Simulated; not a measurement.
**C₂H₃FSi: a changed input and its effect**

System: C₂H₃FSi.
Method of run 1: RKS r2SCAN-D4/def2-TZVPP.

The geometry comes from this level: PBE0-D4/def2-TZVP. Text and figures count atoms from 1; the logs count them from 0 in places.

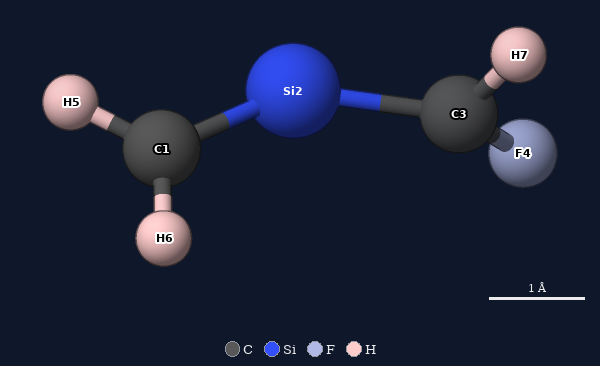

The structure (ball-and-stick view, seen at an oblique angle; atoms are numbered from 1 in the order of the input).

### The input, run 1
```yaml
crystal:
  periodic: [false, false, false]
  atoms:
    - {symbol: C, position_ang: [-1.064823, 1.242482, -0.318663]}
    - {symbol: Si, position_ang: [-0.075656, -0.122785, -0.535926]}
    - {symbol: C, position_ang: [1.048260, -1.123523, 0.378510]}
    - {symbol: F, position_ang: [0.842959, -2.419298, 0.623829]}
    - {symbol: H, position_ang: [-1.543106, 1.725661, -1.160120]}
    - {symbol: H, position_ang: [-1.323215, 1.595881, 0.672563]}
    - {symbol: H, position_ang: [2.115582, -0.898427, 0.339808]}
basis:
  gaussian: {orbitals: def2-TZVPP}
hamiltonian: {xc: r2scan, dispersion: d4}
```

Launched with:
```bash
dft run in.yaml --threads 2 --pin off --events-out ev --progress --plain --max-ram 4352MiB
```

Hardware: 2 threads of Arm Neoverse V2, 95 GiB of memory available, shared host.

### Output (run 1)
```
Functional definition: r2SCAN
  parameter k0 = 0.174
  parameter k1 = 0.065
  parameter a1 = 4.9479
  exchange = r2scan_x(k0 = k0, k1 = k1, a1 = a1)
  correlation = r2scan_c
981 factors; their error is unknown
mean field evaluation 1: about -12697.7391 eV, gradient 7.6e1 eV
mean field evaluation 2: about -12665.3031 eV, gradient 1.2e2 eV
mean field evaluation 4: about -12711.8662 eV, gradient 1.4e1 eV
mean field evaluation 8: about -12712.4729 eV, gradient 3.8e-1 eV
mean field evaluation 16: about -12712.4481 eV, gradient 1.8e-4 eV
mean field -12712.44809281 eV, -467.1738506039 hartree, gradient 2.5e-5 eV, S^2 0.000000; 0 other end points of the search recorded, 0 dependent functions left out
reference -12712.44810332 eV, -467.1738509903 hartree; 19, 19 occupied and 158, 158 virtual orbitals, 981 factors
Total energy: -12712.47697893 eV, -467.1749121491 hartree
```

The input of run 2 differs as follows (lines with − go, lines with + come):
```diff
-    - {symbol: C, position_ang: [-1.064823, 1.242482, -0.318663]}
-    - {symbol: Si, position_ang: [-0.075656, -0.122785, -0.535926]}
-    - {symbol: C, position_ang: [1.048260, -1.123523, 0.378510]}
-    - {symbol: F, position_ang: [0.842959, -2.419298, 0.623829]}
-    - {symbol: H, position_ang: [-1.543106, 1.725661, -1.160120]}
-    - {symbol: H, position_ang: [-1.323215, 1.595881, 0.672563]}
-    - {symbol: H, position_ang: [2.115582, -0.898427, 0.339808]}
+    - {symbol: C, position_ang: [-1.064424, 1.242780, -0.319525]}
+    - {symbol: Si, position_ang: [-0.072889, -0.120968, -0.536052]}
+    - {symbol: C, position_ang: [1.047561, -1.124022, 0.380268]}
+    - {symbol: F, position_ang: [0.843528, -2.421352, 0.618802]}
+    - {symbol: H, position_ang: [-1.537751, 1.727592, -1.163019]}
+    - {symbol: H, position_ang: [-1.330612, 1.592568, 0.670850]}
+    - {symbol: H, position_ang: [2.114588, -0.896598, 0.348675]}
```

What does this change do to the results?

The energy is the same within 0.01 kcal/mol.

### Output (run 2)
```
Functional definition: r2SCAN
  parameter k0 = 0.174
  parameter k1 = 0.065
  parameter a1 = 4.9479
  exchange = r2scan_x(k0 = k0, k1 = k1, a1 = a1)
  correlation = r2scan_c
981 factors; their error is unknown
mean field evaluation 1: about -12697.7398 eV, gradient 7.6e1 eV
mean field evaluation 2: about -12665.3075 eV, gradient 1.2e2 eV
mean field evaluation 4: about -12711.8671 eV, gradient 1.4e1 eV
mean field evaluation 8: about -12712.4729 eV, gradient 3.8e-1 eV
mean field evaluation 16: about -12712.4481 eV, gradient 1.8e-4 eV
mean field -12712.44812200 eV, -467.1738516766 hartree, gradient 2.5e-5 eV, S^2 0.000000; 0 other end points of the search recorded, 0 dependent functions left out
reference -12712.44813251 eV, -467.1738520629 hartree; 19, 19 occupied and 158, 158 virtual orbitals, 981 factors
Total energy: -12712.47700590 eV, -467.1749131402 hartree
```

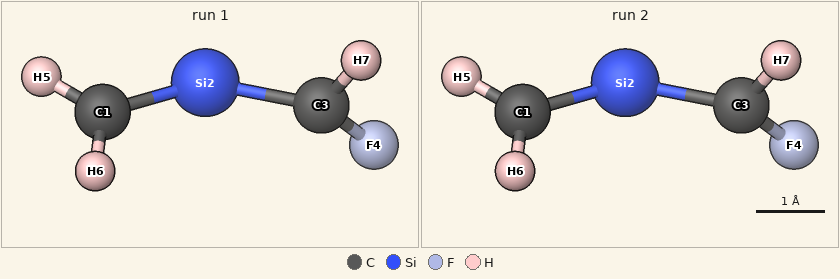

The two input geometries at one scale (ball-and-stick view, seen at a tilt). The atoms keep their places after the best rigid fit (all moves are under 0.005 Å).

### The two runs side by side

| quantity | run 1 | run 2 |
| --- | --- | --- |
| outcome | converged | converged |
| total energy (hartree) | −467.174912 | −467.174913 |
| basis functions | 177 | 177 |
| wall time (shared host) | 2.8 s | 3 s |
